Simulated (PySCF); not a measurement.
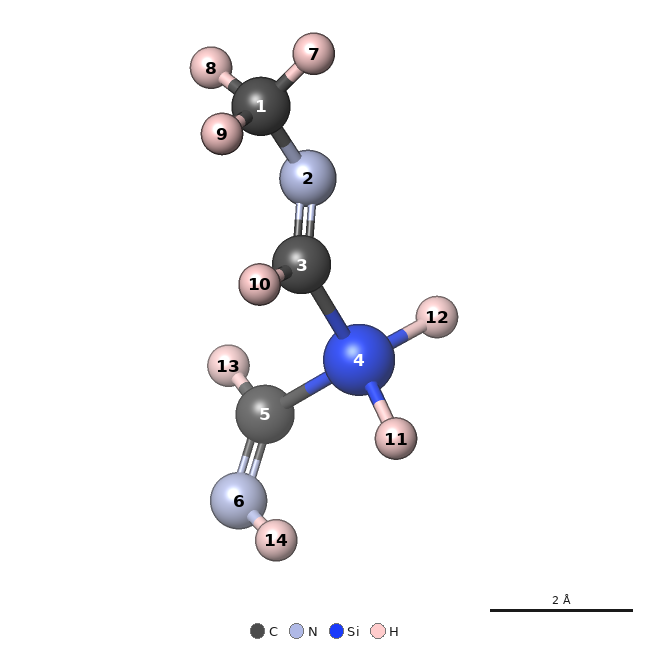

Orthographic view. Distant atoms are faded towards the background colour. The geometry was computed by an optimisation with PBE0-D3(BJ)/def2-SVP. No frequency run is at hand to confirm it as a minimum.

Write the connection table.

C1: N2, H7, H8, H9
N2: C1, C3
C3: N2, Si4, H10
Si4: C3, C5, H11, H12
C5: Si4, N6, H13
N6: C5, H14
(terminal hydrogens appear only as neighbours)

The PBE0-D3(BJ)/def2-SVP geometry optimisation behind this (14 atoms in its input) took 26 s of wall time on one thread of Arm Neoverse V2, with a peak memory of 0.52 GiB. The host was shared, so the time is rough.
